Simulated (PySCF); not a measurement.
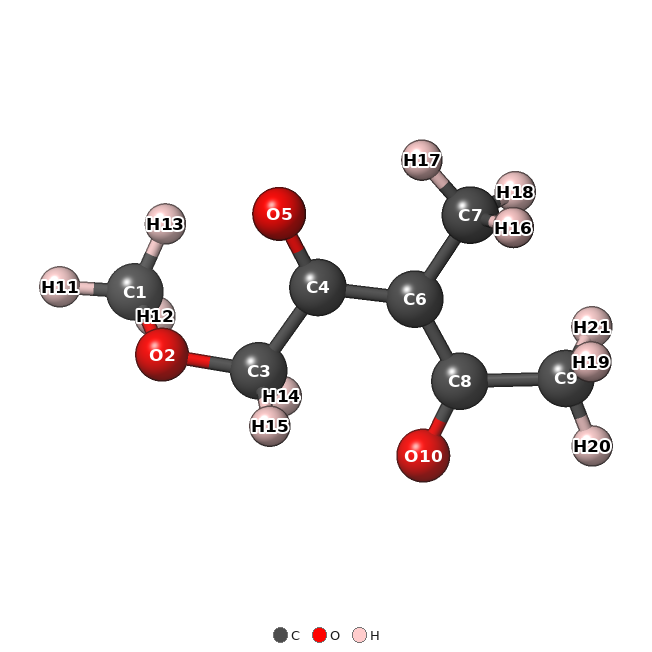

State: charge −1, singlet. The geometry was computed by an optimisation with GFN2-xTB. No frequency run is at hand to confirm it as a minimum. Electric field gradients from the ground-state density, PBE0/pcSseg-1 (PySCF 2.14.0), non-relativistic apart from any core potentials.

Give the largest field-gradient component, the quadrupole coupling constant and the asymmetry for 17O at O2 (Q = −25.6 mb), 17O at O5 (Q = −25.6 mb), 17O at O10 (Q = −25.6 mb), 2H at H11 (Q = 2.86 mb), 2H at H12 (Q = 2.86 mb), 2H at H13 (Q = 2.86 mb), 2H at H14 (Q = 2.86 mb).

```
atom  V_zz (a.u.)  e²qQ/h (MHz)     η
  O2       −2.025         12.18  0.98
  O5       −1.624          9.77  0.19
 O10       −1.644          9.89  0.21
 H11        0.309         0.208  0.06
 H12        0.288         0.193  0.08
 H13        0.288         0.193  0.03
 H14        0.288         0.193  0.06
```

The PBE0/pcSseg-1 NMR shielding run behind this (21 atoms in its input) took 86 s on one thread (processor not recorded).
